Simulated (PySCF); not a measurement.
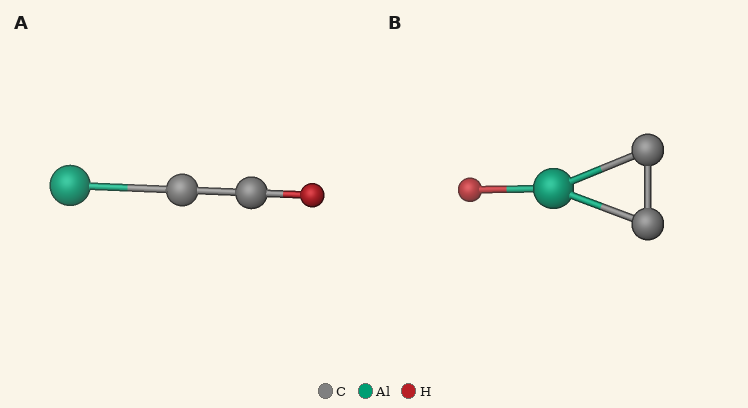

2 stationary structures of one formula. Geometries: PBE0-D4/def2-TZVP. Electronic energies: RHF-CCSD(T) (frozen core)/def2-TZVPP (PySCF 2.14.0), without zero-point energy. No frequency run is at hand to confirm each as a minimum.

Which is lowest in energy, and by how much?

A is lowest (C∞v); B lies 155.0 kJ/mol above it (C2v).

Give E(B) − E(A) in kJ/mol at these levels too: PBE-D4/def2-TZVPP; r2SCAN-D4/def2-TZVPP; PBE0-D4/def2-TZVP; PBE0-D4/def2-TZVPP; RHF-CCSD(T) (frozen core)/def2-TZVPP; B3LYP-D4/def2-TZVPP; ωB97M-V/def2-TZVPP.

```
                               level  E(B) − E(A) (kJ/mol)
                   PBE-D4/def2-TZVPP                +154.3
                r2SCAN-D4/def2-TZVPP                +136.0
                   PBE0-D4/def2-TZVP                +154.6
                  PBE0-D4/def2-TZVPP                +155.2
RHF-CCSD(T) (frozen core)/def2-TZVPP                +155.0
                 B3LYP-D4/def2-TZVPP                +165.9
                  ωB97M-V/def2-TZVPP                +145.6
```

Time and hardware: 14 timed runs behind this (inputs of 4 atoms) needed 4.8 to 79 s of wall time each (median 11 s), on 2 threads of Arm Neoverse V1. Among them: PBE0-D4/def2-TZVPP (2 runs), 4.8 to 4.9 s each; wB97M-V/def2-TZVPP (2 runs), 73 to 79 s each. Each time covers all that its run computed. The hosts were shared with other jobs.
